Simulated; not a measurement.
**ZnB2S4 (built on the sites of a database entry of ZnGa2S4): phonon inputs changed**

Aim: a phonon run on ZnB2S4 (built on the sites of a database entry of ZnGa2S4) at the usual settings, then tests of other inputs against it.

Main program and level: unnamed code; DFT LDA, scalar-relativistic, plane waves, PAW.

The structure was built from a prototype and need not be the compound's stable phase.

## (1) The starting structure

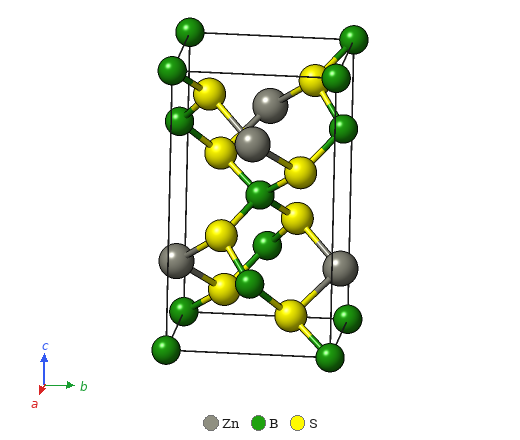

Start, viewed slightly off an axis; zinc grey, boron green, sulfur yellow. This picture shows the conventional cell, with its axes. Bonds to atoms that aren't drawn are left out. Some periodic images of atoms are drawn too.

## (2) Linear response at the zone centre

The cell comes from relaxations at this level that are not shown. The zone centre comes first: it holds the modes that light can see, as far as symmetry allows. The response to a homogeneous field gives the Born charges and the dielectric tensor.

Contents of input.yaml:

```yaml
crystal:
  lattice:
    - [-2.4622124214, 2.4622124214, 4.2947311432]
    - [2.4622124214, -2.4622124214, 4.2947311432]
    - [2.4622124214, 2.4622124214, -4.2947311432]
  atoms:
    - { symbol: Zn, position: [0.25, 0.75, 0.5] }
    - { symbol: B, position: [0.0, 0.0, 0.0] }
    - { symbol: B, position: [0.75, 0.25, 0.5] }
    - { symbol: S, position: [0.3800840895, 0.3179034104, 0.4684729424] }
    - { symbol: S, position: [0.6820965896, 0.1505695321, 0.0621806792] }
    - { symbol: S, position: [0.8494304679, 0.9116111471, 0.5315270576] }
    - { symbol: S, position: [0.0883888529, 0.6199159105, 0.9378193208] }
kpoints:
  mp_grid: { grid: [8, 8, 8] }
hamiltonian:
  xc: lda
scf:
  occupations: { method: fixed }
output:
  eigenvalues: true
phonons:
  method: dfpt
  dielectric: true
  rigid_motions: translations
```

The run is started by

```console
$ dft run input.yaml --threads 8 --pin off --max-ram 14336MiB --backend cpu --events-out ev --progress --plain --runs-dir out
```

Numbers of over 12 decimals in the logs are rounded to 6 here.

What it wrote:

```text
Engine: dft, x86_64-unknown-linux-gnu
Pseudopotentials: kind: paw
Pseudopotential: Zn, paw, valence charge 12, recommended cutoff 420 eV (normal), Zn.paw
Pseudopotential: B, paw, valence charge 3, recommended cutoff 420 eV (normal), B.paw
Pseudopotential: S, paw, valence charge 6, recommended cutoff 420 eV (normal), S.paw
Functional definition: SPW92
  exchange = slater_x
  correlation = pw_c
Crystal: 7 atoms, lattice volume = 104.147 Å³
Basis set: ecut = 420 eV, 2019 PW (Γ), exchange–correlation on 80×80×80 points (8 copies of the dense FFT grid, shifted against one another)
Bands: 28, of which v1, the nominal top of the filled ones, is band 21 counted from 1 (20 counted from 0)
Symmetry: 4 space group operations
k-points: 260 of 512 (irreducible under 1 space group operation, time reversal used)
Non-local potential: Zn, projectors of the file, l = 0: 2, l = 1: 2, l = 2: 3, l = 3: 1
Non-local potential: B, projectors of the file, l = 0: 2, l = 1: 2, l = 2: 1
Non-local potential: S, projectors of the file, l = 0: 2, l = 1: 2, l = 2: 2
PAW form: soft (Blöchl's): semilocal exchange-correlation on the pseudo side does not see the compensation charge
PAW frozen core: Zn, regenerated for the run's functional, and the local potential with it (the file was generated under x = pbe(κ = 0.804, μ = 0.219515), c = pbe(β = 0.066725))
PAW frozen core: B, regenerated for the run's functional, and the local potential with it (the file was generated under x = pbe(κ = 0.804, μ = 0.219515), c = pbe(β = 0.066725))
PAW frozen core: S, regenerated for the run's functional, and the local potential with it (the file was generated under x = pbe(κ = 0.804, μ = 0.219515), c = pbe(β = 0.066725))
PAW one-centre angular grid: Zn, 590 points (default); XC on 64 Gauss nodes
PAW one-centre angular grid: B, 110 points (default); XC on 64 Gauss nodes
PAW one-centre angular grid: S, 110 points (default); XC on 64 Gauss nodes
Initial density: superposition of atomic densities (neutral atoms: chi_scale 0, normalization atom), corrected by the library's trained network
Initial wavefunctions: pseudopotential atomic-orbital guess
Functional: x = slater, c = lda
SCF iter   1: F=—  HF=-7027.763886 eV  |F-HF|=—  |Δ(HF+E_count)|=         —  Δρ=5.69e-3  dr2=2.11e-2  ethr=1.77e-3  ⟨swp⟩=4.2  Hψ=30036  notcnv=0  defer=1058
preconditioner: auto → Resta (q_TF=auto, 2.345 Å⁻¹)  ε∞=5.5  [insulator: Δε(μ)=2.602 eV  Ē_g=11.093 eV  n_scr=22 (ndim 8)  ℏωp=23.6 eV  f_vac=0.000  ε∞_Penn≈5.5]
SCF iter   2: F=—  HF=-7027.759436 eV  |F-HF|=—  |Δ(HF+E_count)|=   4.45e-3  Δρ=3.05e-3  dr2=7.43e-3  ethr=5.01e-5  ⟨swp⟩=3.0  Hψ=15318  notcnv=0  defer=1299
SCF iter   3: F=—  HF=-7027.758735 eV  |F-HF|=—  |Δ(HF+E_count)|=   7.01e-4  Δρ=2.09e-3  dr2=2.51e-3  ethr=1.77e-5  ⟨swp⟩=2.4  Hψ=11731  notcnv=0  defer=1299
SCF iter   4: F=—  HF=-7027.757285 eV  |F-HF|=—  |Δ(HF+E_count)|=   1.45e-3  Δρ=3.03e-4  dr2=1.07e-4  ethr=5.96e-6  ⟨swp⟩=2.0  Hψ=12298  notcnv=0  defer=1299
SCF iter   5: F=—  HF=-7027.757290 eV  |F-HF|=—  |Δ(HF+E_count)|=   5.20e-6  Δρ=2.17e-4  dr2=6.65e-5  ethr=2.55e-7  ⟨swp⟩=2.0  Hψ=13495  notcnv=0  defer=881
SCF iter   6: F=—  HF=-7027.757270 eV  |F-HF|=—  |Δ(HF+E_count)|=   2.07e-5  Δρ=5.67e-5  dr2=4.08e-6  ethr=1.58e-7  ⟨swp⟩=2.1  Hψ=11459  notcnv=0  defer=477
SCF iter   7: F=—  HF=-7027.757269 eV  |F-HF|=—  |Δ(HF+E_count)|=   2.04e-7  Δρ=7.75e-6  dr2=4.74e-8  ethr=9.72e-9  ⟨swp⟩=2.0  Hψ=11831  notcnv=0  defer=464
SCF iter   8: F=—  HF=-7027.757269 eV  |F-HF|=—  |Δ(HF+E_count)|=   2.13e-8  Δρ=2.21e-6  dr2=6.60e-9  ethr=1.13e-10  ⟨swp⟩=2.0  Hψ=11747  notcnv=0  defer=464
SCF iter   9: F=—  HF=-7027.757269 eV  |F-HF|=—  |Δ(HF+E_count)|=  8.37e-10  Δρ=6.01e-7  dr2=4.22e-10  ethr=1.57e-11  ⟨swp⟩=2.0  Hψ=11124  notcnv=0  defer=464
SCF iter  10: F=-7027.757269 eV  HF=-7027.757269 eV  |F-HF|=9.09e-12  |Δ(HF+E_count)|=  1.00e-11  Δρ=1.95e-7  dr2=3.16e-11  ethr=1.00e-12  ⟨swp⟩=13.0  Hψ=48551  notcnv=0
SCF 1 converged in 10 iterations: F = -7027.757269 eV  dr2 = 3.16e-11
  greatest PAW one-centre occupation: 0.983 electrons in one spin orbital (limit 2), on the Zn atom at site 0 (counted from 0), in its partial waves of l = 2
NSCF: frozen V_eff on 3 k-points
DFPT response loops at Γ: preconditioner auto → none (the input reference at scf.mixing.eps_inf says where Resta's filter doesn't serve); β = 0.50; Broyden in place of MSR1
── the response to a field inside a basis, on 8×8×8 k-points: an SCF that follows is theirs, and a resumed run solves both again ──
Bands: 22, of which v1, the nominal top of the filled ones, is band 21 counted from 1 (20 counted from 0)
k-points: 76 of 512 (time reversal used)
Initial density: handed on by an earlier stage of this run
Initial wavefunctions: pseudopotential atomic-orbital guess (no wavefunctions were taken with the density)
Eigensolver: Dense (76 Hₖ)
SCF iter   1: F=—  HF=-7027.746524 eV  |F-HF|=—  |Δ(HF+E_count)|=         —  Δρ=1.48e-4  dr2=5.61e-6  ethr=1.00e-1
preconditioner: auto → Resta (q_TF=auto, 2.345 Å⁻¹)  ε∞=6.9  [insulator: Δε(μ)=2.667 eV  Ē_g=9.680 eV  n_scr=22 (ndim 8)  ℏωp=23.6 eV  f_vac=0.000  ε∞_Penn≈6.9]
SCF iter   2: F=—  HF=-7027.746526 eV  |F-HF|=—  |Δ(HF+E_count)|=   1.56e-6  Δρ=9.02e-5  dr2=2.68e-6  ethr=1.34e-8
SCF iter   3: F=—  HF=-7027.746526 eV  |F-HF|=—  |Δ(HF+E_count)|=   7.48e-7  Δρ=3.90e-5  dr2=8.00e-7  ethr=6.38e-9
SCF iter   4: F=-7027.746526 eV  HF=-7027.746526 eV  |F-HF|=1.42e-8  |Δ(HF+E_count)|=   5.62e-7  Δρ=3.52e-6  dr2=5.65e-9  ethr=1.90e-9
SCF 1 converged in 4 iterations: F = -7027.746526 eV  dr2 = 5.65e-9
DFPT response loops at Γ: mixed as the last ones told, above
SCF converged after 10 iterations
Free energy (F): -7027.757269 eV
Harris-Foulkes:  -7027.757269 eV  (|F-HF|=9.09e-12)
Internal energy: -7027.757269 eV  (E = F + TS)
E sigma→0 (E₀):  -7027.757269 eV
Fermi energy:    6.819035 eV
--- Per-component energies (eV) ---
  E_band       = 32.918430
  E_kinetic    = 662.668795
  E_local      = -2476.073942  (includes V_loc(G=0)·N_el)
  E_nonlocal   = 757.689822
  E_hartree    = 998.558933
  E_xc         = -587.156737
  E_vxc        = -484.023164  (∫ρ·V_xc dr)
  E_paw        = -4175.604264  (= ΣΔE_a)
  E_vpaw       = -424.460790  (= ΣTr[D̂ρ^β])
  E_aug_tail   = -0.000367  (compensation charges beyond the density's cutoff)
  E_ewald      = -2210.101110
  E_core_change = 2.261600  (= ΣΔE_core)
  E_smearing   = -0.000000  (= −TS)
  E_closure    = 0.000000  (closes the sum)
  Σ components = -7027.757269   (vs F -7027.757269, Δ=0.00e0)
--- Band table (eV; the first three rows and the last of 260) ---
  k-point 0: bands = [... 17 lower, 4.5229, 6.7582, 6.8190, 6.8190, 9.4510, 10.0023, 11.6080, 11.6080, ... 3 higher]
  k-point 1: bands = [... 17 lower, 4.7283, 6.1681, 6.4956, 6.7367, 9.6443, 10.7085, 11.6527, 11.6844, ... 3 higher]
  k-point 2: bands = [... 17 lower, 5.0192, 5.6613, 5.8862, 6.4900, 10.0998, 11.5170, 11.7348, 12.1733, ... 3 higher]
  k-point 259: bands = [... 17 lower, 4.5836, 5.0327, 6.1262, 6.1262, 9.9842, 10.2269, 10.3494, 10.3494, ... 3 higher]
--- Phonons (Γ-DFPT): 9 representative perturbations + reference, on 260 of 512 k-points (Σ response iterations 32) ---
  k mesh reduced under 1 symmetry operation, with k and −k counted as one. Each operation leaves every solved perturbation unchanged. A smaller set is not considered because the run solves the response to a homogeneous field
  ASR residual: 1.524e-4 → 0.000e0 eV/Å²; symmetrization residual: 3.004e-5 eV/Å²
  ASR residual per site (eV/Å²): 1.52e-4 2.23e-5 2.06e-5 2.01e-5 2.01e-5 2.01e-5 2.01e-5
  Γ frequencies (cm⁻¹): 0.00 0.00 0.00 149.24 149.24 164.77 282.47 282.47 290.88 329.01 356.02 356.02 378.61 419.57 438.30 595.29 630.81 630.81 678.69 693.40 693.40
  ε∞ (high-frequency dielectric tensor):
        6.983408    -0.000000    -0.000000
       -0.000000     6.983408    -0.000000
       -0.000000    -0.000000     6.786918
  ε⁰ (static dielectric tensor: ions relaxed, cell fixed):
        8.686371    -0.000000    -0.000000
       -0.000000     8.686371     0.000000
       -0.000000     0.000000     8.320298
  ε⁰ − ε∞ (ionic part):
        1.702963    -0.000000    -0.000000
       -0.000000     1.702963     0.000000
       -0.000000     0.000000     1.533380
  softest optical mode at Γ: 149.24 cm⁻¹; the repairs (sum rule, projections) moved no ω² at Γ by more than (4.08 cm⁻¹)²
  Born effective charges Z* (e; rows j = field, columns β = displacement):
    site 0:
         2.06091   -0.08284    0.00000
         0.08284    2.06091    0.00000
         0.00000    0.00000    1.65234
    site 1:
         1.56690   -0.08946    0.00000
         0.08946    1.56690    0.00000
        -0.00000    0.00000    1.68732
    site 2:
         1.53977    0.27667   -0.00000
        -0.27667    1.53977    0.00000
         0.00000   -0.00000    1.61644
    site 3:
        -1.11146    0.19321   -0.14750
         0.24540   -1.47233   -0.32452
        -0.25529   -0.23250   -1.23903
    site 4:
        -1.47233   -0.24540    0.32452
        -0.19321   -1.11146   -0.14750
         0.23250   -0.25529   -1.23903
    site 5:
        -1.11146    0.19321    0.14750
         0.24540   -1.47233    0.32452
         0.25529    0.23250   -1.23903
    site 6:
        -1.47233   -0.24540   -0.32452
        -0.19321   -1.11146    0.14750
        -0.23250    0.25529   -1.23903
  Z* charge neutrality: 1.994e-3 e pre-enforcement
  solved inside a basis spanned on kpoints, on 8×8×8 k-points, its susceptibility summed on 10×10×12: ε∞ is read to err by 2.0e-2, Z* by 1.4e-2 e (field_mesh: kpoints solves on kpoints); Z* is corrected for what the basis lacks
  optical modes at Γ without the LO–TO term, one row a degenerate level:
      ω (cm⁻¹)  modes    IR ((D/Å)²/amu)
        149.24      2             1.5300
        164.77      1             0.5598
        282.47      2             2.0486
        290.88      1             0.0000
        329.01      1             0.5501
        356.02      2             0.9639
        378.61      1             0.0000
        419.57      1             1.6794
        438.30      1             0.0000
        595.29      1            12.2329
[...]
optical modes at Γ + LO–TO along q̂ = [1.0000, 0.0000, 0.0000]:
      ω (cm⁻¹)  modes    IR ((D/Å)²/amu)
[...]
optical modes at Γ + LO–TO along q̂ = [0.0000, 1.0000, 0.0000]:
      ω (cm⁻¹)  modes    IR ((D/Å)²/amu)
[...]
optical modes at Γ + LO–TO along q̂ = [0.0000, 0.0000, 1.0000]:
      ω (cm⁻¹)  modes    IR ((D/Å)²/amu)
[...]
169.04      1             0.3983
        282.47      2             2.0486
        290.88      1             0.0000
        331.06      1             0.3646
        356.02      2             0.9639
        378.61      1             0.0000
        424.56      1             1.1531
        438.30      1             0.0000
        623.73      1            10.2739
        630.81      2             5.1403
        686.59      1             5.1884
        693.40      2            24.7224
```

The job ended after 96 s (8 threads of Intel Xeon 6975P-C (Granite Rapids), shared host; peak memory 3.4 GiB).

The column dr2 measures how far the density is from self-consistency, as an energy; F and HF (Harris–Foulkes) agree once it is small.

Numbers from this step:

```yaml
gap_on_the_k_mesh: 2.632 eV
volume_per_atom: 14.88 Å³
sum_rule_residual_before_enforcement: 1.52e-4 eV/Å²
miss_of_the_charge_sum_rule: 0.001994 e
estimated_error_of_the_dielectric_tensor: 0.02012
estimated_error_of_the_born_charges: 0.01373 e
point_group: -4
highest_optical_mode_at_the_zone_centre_no_lo_to_term: 693.4 cm⁻¹
lowest_optical_zone_centre_mode: 149.2 cm⁻¹
mean_high_frequency_dielectric_constant: 6.918
largest_born_charge_third_of_the_trace: 1.925 e
mean_static_dielectric_constant: 8.564
top_of_the_zone_centre_spectrum_with_the_field: 721.1 cm⁻¹
```

Without the LO-TO term. Patterns of degenerate modes are one choice out of their space. Modes at Γ, with each element's share of the kinetic energy:

| mode | frequency (cm⁻¹) | symmetry | Zn % | B % | S % |
| --- | --- | --- | --- | --- | --- |
| 1 | 0.0 | acoustic | 30 | 10 | 60 |
| 2 | 0.0 | acoustic | 30 | 10 | 60 |
| 3 | 0.0 | acoustic | 30 | 10 | 60 |
| 4 | 149.2 | E | 42 | 4 | 54 |
| 5 | 149.2 | E | 42 | 4 | 54 |
| 6 | 164.8 | B | 63 | 9 | 28 |
| 7 | 282.5 | E | 18 | 7 | 76 |
| 8 | 282.5 | E | 18 | 7 | 76 |
| 9 | 290.9 | A | 0 | 0 | 100 |
| 10 | 329.0 | B | 0 | 8 | 92 |
| 11 | 356.0 | E | 10 | 10 | 80 |
| 12 | 356.0 | E | 10 | 10 | 80 |
| 13 | 378.6 | A | 0 | 0 | 100 |
| 14 | 419.6 | B | 6 | 4 | 90 |
| 15 | 438.3 | A | 0 | 0 | 100 |
| 16 | 595.3 | B | 0 | 79 | 21 |
| 17 | 630.8 | E | 0 | 84 | 16 |
| 18 | 630.8 | E | 0 | 84 | 16 |
| 19 | 678.7 | B | 0 | 90 | 10 |
| 20 | 693.4 | E | 0 | 85 | 15 |
| 21 | 693.4 | E | 0 | 85 | 15 |

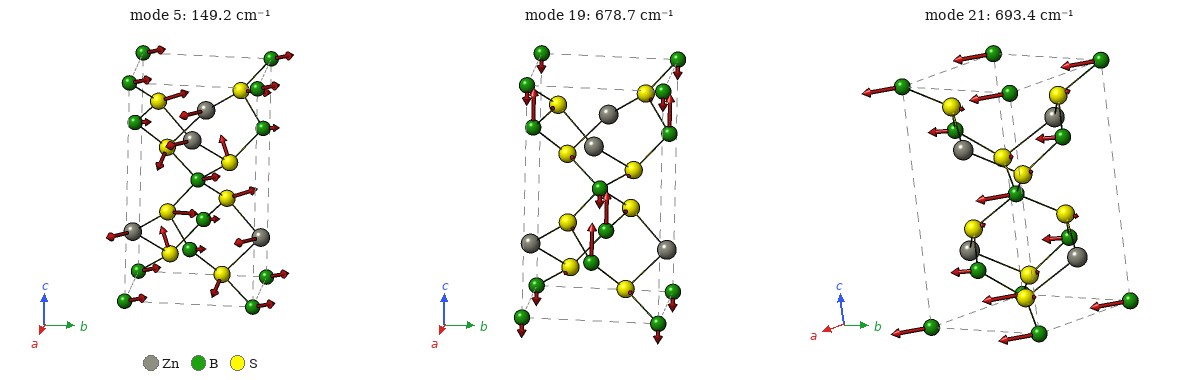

Displacement patterns of modes 5, 19 and 21 at Γ; arrows are exaggerated. Bonds to atoms that aren't drawn are left out. Some periodic images of atoms are drawn too.

Before it was imposed, the acoustic sum rule was missed by 1.5e-4 eV/Å² and the charge sum rule by 0.0020 e. Small misses are needed for a sound result but don't prove that mesh and cutoff are converged. The lowest optical mode is real, 149 cm⁻¹.

[end of part 1 of 3]

[Logs are printed without paths, hosts, clocks, repeated set-up lines and the standing remarks that a program may print on its own settings, such as how far it seeks lower states.]

[Hosts, paths, dates, database ids (printed as entryN), source tags and the programs' standing remarks are cut or masked in the printed files.]
